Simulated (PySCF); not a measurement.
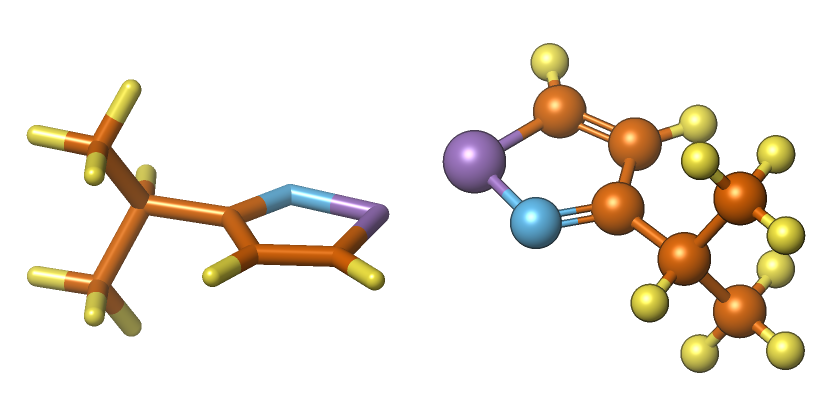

The same structure drawn twice, from different directions. Colours: carbon orange, sulfur purple, nitrogen blue, hydrogen yellow.

The computed structure is the end point of a GFN2-xTB optimisation. No frequency run is at hand to confirm it as a minimum.

Count the atoms of each element.

Answer. C6H9NS, 17 atoms: 6 carbon, 9 hydrogen, 1 nitrogen and 1 sulfur.

What is its SMILES?

Answer. CC(C)c1ccsn1

Does it have rings?

Answer. Independent rings (smallest set): 1 of 5 members, 1 of them aromatic.

The parts below concern this one geometry. Atoms keep their numbers from picture to picture.

## Shape

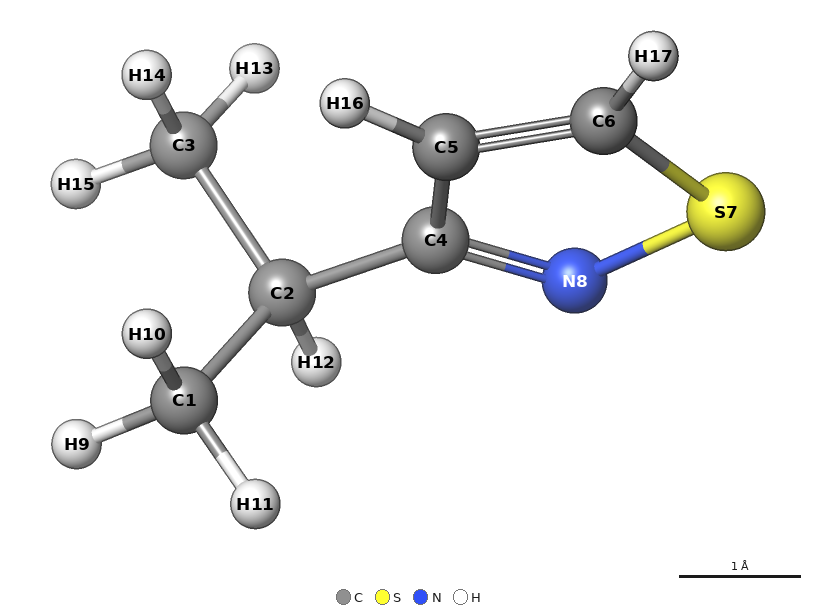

Numbered structure. No frequency run is at hand to confirm it as a minimum.

List the bonds and their lengths. Leave out bonds to hydrogen.

```
 bond  length (Å)     order
C1–C2       1.530    single
C2–C3       1.530    single
C2–C4       1.499    single
C4–C5       1.418  aromatic
C4–N8       1.309  aromatic
C5–C6       1.361  aromatic
C6–S7       1.715  aromatic
S7–N8       1.631  aromatic
```

## Electronic properties

No frequency run is at hand to confirm it as a minimum. Method: B3LYP/pcJ-1, gas phase (PySCF 2.14.0).

What is the dipole moment?

Answer. 2.16 D.

## Spin–spin coupling

No frequency run is at hand to confirm it as a minimum. Properties computed with B3LYP/pcJ-1 indirect spin-spin coupling, non-relativistic, gas phase (PySCF 2.14.0). Isotopes: 13C, 1H, 15N, 33S.

Give the spin–spin coupling constants of these pairs, with the number of bonds between them: C4/N8, S7/N8, C2/N8, C5/N8, C6/N8, C1/N8, C3/N8, N8/H12, N8/H17, N8/H16.

| pair | bonds apart | J (Hz) |
| --- | --- | --- |
| C4, N8 | 1 | 1.2 |
| S7, N8 | 1 | 28.0 |
| C2, N8 | 2 | −11.2 |
| C5, N8 | 2 | 3.6 |
| C6, N8 | 2 | −1.6 |
| C1, N8 | 3 | −1.2 |
| C3, N8 | 3 | −1.2 |
| N8, H12 | 3 | −3.3 |
| N8, H17 | 3 | 2.1 |
| N8, H16 | 3 | −1.6 |

## Quadrupole coupling

No frequency run is at hand to confirm it as a minimum. Electric field gradients from the ground-state density, B3LYP/pcJ-1 (PySCF 2.14.0), non-relativistic apart from any core potentials.

Give the largest field-gradient component, the quadrupole coupling constant and the asymmetry for 33S at S7 (Q = −67.81 mb), 14N at N8 (Q = 20.44 mb), 2H at H9 (Q = 2.86 mb), 2H at H10 (Q = 2.86 mb), 2H at H11 (Q = 2.86 mb), 2H at H12 (Q = 2.86 mb).

| atom | V_zz (a.u.) | e²qQ/h (MHz) | η |
| --- | --- | --- | --- |
| S7 | 2.211 | −35.2 | 0.52 |
| N8 | −0.929 | −4.46 | 0.41 |
| H9 | 0.304 | 0.205 | 0.03 |
| H10 | 0.303 | 0.204 | 0.04 |
| H11 | 0.302 | 0.203 | 0.02 |
| H12 | 0.281 | 0.189 | 0.01 |

Run time: the B3LYP/pcJ-1 indirect spin-spin coupling run behind this (17 atoms in its input) took 1.9 min of wall time on one thread (processor not recorded).
